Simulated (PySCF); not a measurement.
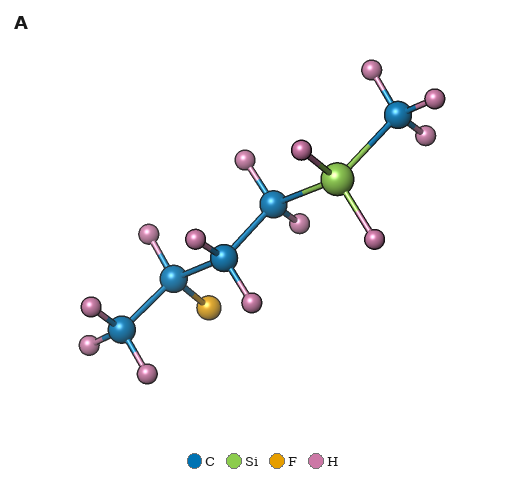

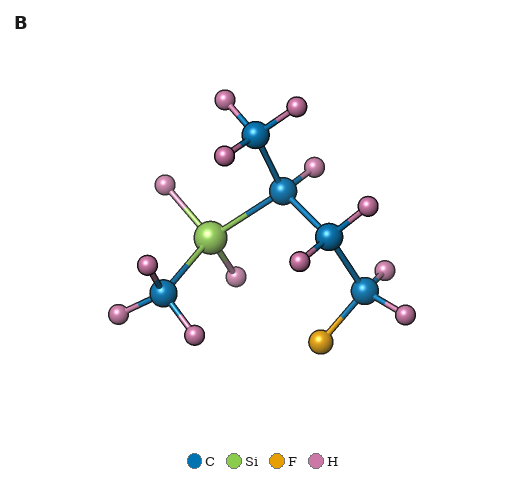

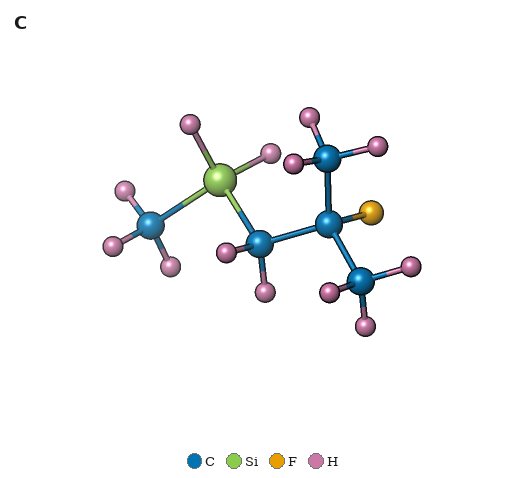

3 stationary structures of one formula. Geometries: GFN2-xTB. Electronic energies: PBE0/pcSseg-1 (PySCF 2.14.0), without zero-point energy. No frequency run is at hand to confirm each as a minimum. Each is one conformer, not always the lowest.

> How are they related?

They are constitutional isomers of C5H13FSi: A `C[SiH2]CC[C@H](C)F`, B `C[SiH2][C@@H](C)CCF`, C `C[SiH2]CC(C)(C)F`.

> Which structure is the most stable?

C is lowest; A lies 2.4 kcal/mol above it, B lies 8.9 kcal/mol above it.

The geometry is semi-empirical. Around Si such bond lengths and angles can be off by a tenth of an ångström or more and by several degrees, and values that hang on the shape move with them.

Timing: 3 timed runs behind this (PBE0/pcSseg-1 NMR shielding; inputs of 20 atoms) took 34 to 43 s of wall time each, on one thread of Arm Neoverse V1. The hosts were shared, so the times are rough.
